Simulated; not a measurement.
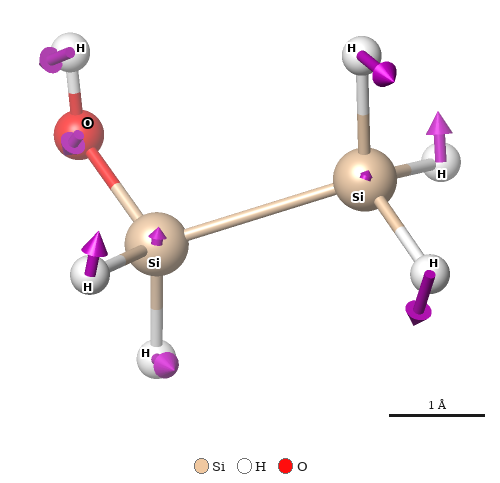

A relaxation of Si₂H₆O. The starting structure is drawn; purple arrows show the displacements, 20 times their true length. The two geometries are superimposed by the best rigid fit.

The picture is a ball-and-stick view, seen at a tilt.

All numbers below come from RKS PBE0-D4/def2-TZVP.

Input file:
```yaml
crystal:
  periodic: [false, false, false]
  atoms:
    - {symbol: Si, position_ang: [-0.542078, -0.830135, -0.042393]}
    - {symbol: Si, position_ang: [-0.120812, 1.468706, -0.276321]}
    - {symbol: H, position_ang: [0.303685, -1.624696, -0.966649]}
    - {symbol: H, position_ang: [-0.227775, -1.235721, 1.358923]}
    - {symbol: O, position_ang: [-2.102455, -1.209107, -0.440875]}
    - {symbol: H, position_ang: [1.250363, 1.810353, 0.191513]}
    - {symbol: H, position_ang: [-0.263998, 1.900584, -1.692938]}
    - {symbol: H, position_ang: [-1.096840, 2.240877, 0.544510]}
    - {symbol: H, position_ang: [-2.802818, -0.775967, 0.048419]}
basis:
  gaussian: {orbitals: def2-TZVP}
hamiltonian: {xc: pbe0, dispersion: d4}
relax: {f_tol: 0.005, max_steps: 200}
```

Launched with:
```bash
dft run in.yaml --threads 4 --pin off --events-out ev --progress --plain --max-ram 9574MiB
```

Q: Atoms of which element are displaced furthest, and by how much?

A: Hydrogen: up to 0.040 Å, against 0.020 Å for oxygen.

Q: What happened in the run?

A: The largest moves after the best rigid fit, 0.040 Å, are those of H6 and H8. Largest moves by element: H 0.040 Å, O 0.020 Å, Si 0.010 Å. The energy falls by 0.04 kJ/mol in 6 geometry steps. The largest force component goes from 0.022 to 0.0042 eV/Å.

Timing: the PBE0-D4/def2-TZVP relaxation behind this (9 atoms in its input) took 10 s of wall time on 4 threads of Arm Neoverse V1. The host was shared with other jobs. The program was a development build.
